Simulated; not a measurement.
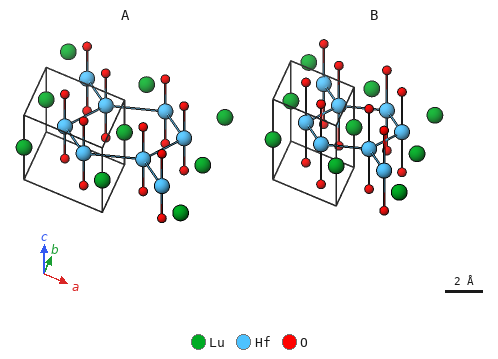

Two geometries of solid LuHf2O2 (a generated structure, set up in P6/mmm) (coarse preliminary run), drawn at one scale. One is the start of a relaxation, the other its converged end. Style: ball-and-stick. Shown: the cell of the calculation, repeated 2 × 2 × 1 with one cell outlined, from a free direction.

Level of theory: DFT PBE, scalar-relativistic, plane waves, PAW. Set-up: plane-wave cutoff 420 eV; k-point mesh 6 × 6 × 4; occupations gaussian; smearing width 0.1 eV; no spin polarisation; cell and atoms relaxed; force threshold 0.04 eV/Å; at most 70 steps.

### Which of the two is the end point?

Structure A is the relaxed one. The energy falls by 9.823 eV per cell of the calculation in 9 accepted moves (11 points after the start). All forces vanish by symmetry, so only the cell relaxes. Pressure: 8.89 GPa at the start and −0.18 GPa at the end. At 2 points the geometry stayed and the basis and grid were re-selected for the new cell (energy shift of 0.381 eV per cell of the calculation at most each time). No atom moves by more than 0.005 Å relative to the cell. The drawn cell changes as follows: a = b 4.659 → 5.782 Å (+24.1 %), c 4.959 → 3.980 Å (−19.7 %); the volume changes by +23.6 %. Among the contacts that change: Hf–Lu 2.690 → 3.338 Å, Hf–Hf 2.690 → 3.338 Å, Hf–O 2.480 → 1.990 Å. The space group stays P6/mmm (No. 191).

Time and hardware: the PBE cell relaxation behind this (5 atoms in its input) took 2.7 min of wall time on one thread of Intel Xeon Platinum 8259CL (Skylake/Cascade Lake), with a peak memory of 0.52 GiB. Command: `dft run input.yaml --threads 1 --pin off --max-ram 2560MiB --backend cpu --events-out ev --progress --plain --runs-dir out`. The host was shared, so the time is rough. The program was a development build.
